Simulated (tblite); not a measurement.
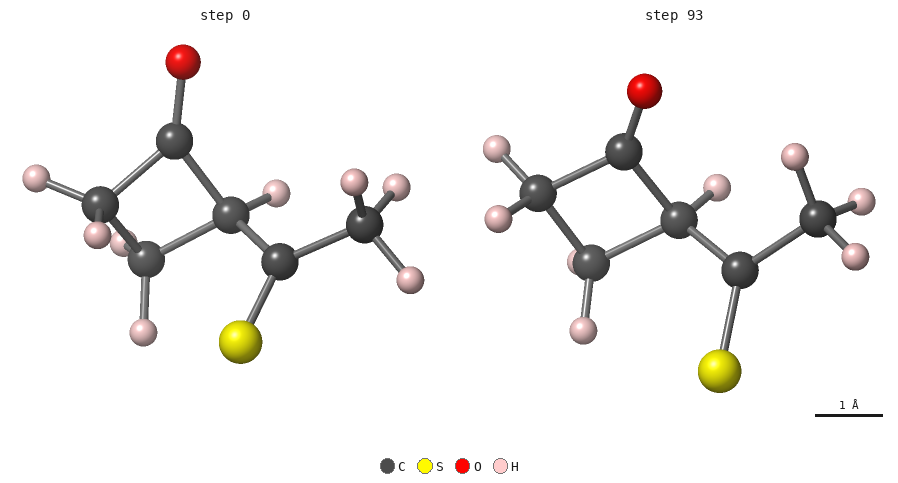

The structure of C6H8OS before (left) and after (right) a relaxation, at one scale.

Style: ball-and-stick. Shown at a tilt.

All numbers below come from GFN2-xTB geometry optimisation, gas phase in tblite 0.8.0. 

Summarise the run.

Answer. Over 93 geometry steps the energy falls by 1.727 eV. The O atom moves most after the best rigid fit: 0.92 Å. Largest moves by element: O 0.92 Å, H 0.84 Å, S 0.64 Å, C 0.39 Å. Among the contacts that change: C–S 2.801 → 3.125 Å, C–S 1.436 → 1.626 Å, C–H 1.127 → 1.086 Å, C–C 1.501 → 1.538 Å. Among the angles between lasting bonds that change: H–C–H 115.4° → 108.4°, S–C–C 116.6° → 122.6°, C–C–H 110.5° → 116.0°. Among other motions, torsion angles change about C–C by about 40°, C–C by about 25°, C–C by about 25°.

The GFN2-xTB geometry optimisation behind this (16 atoms in its input) needed 2 s of wall time on one thread of Intel Xeon at 2.5 GHz, with a peak memory of 0.18 GiB. The host was shared, so the time is rough.
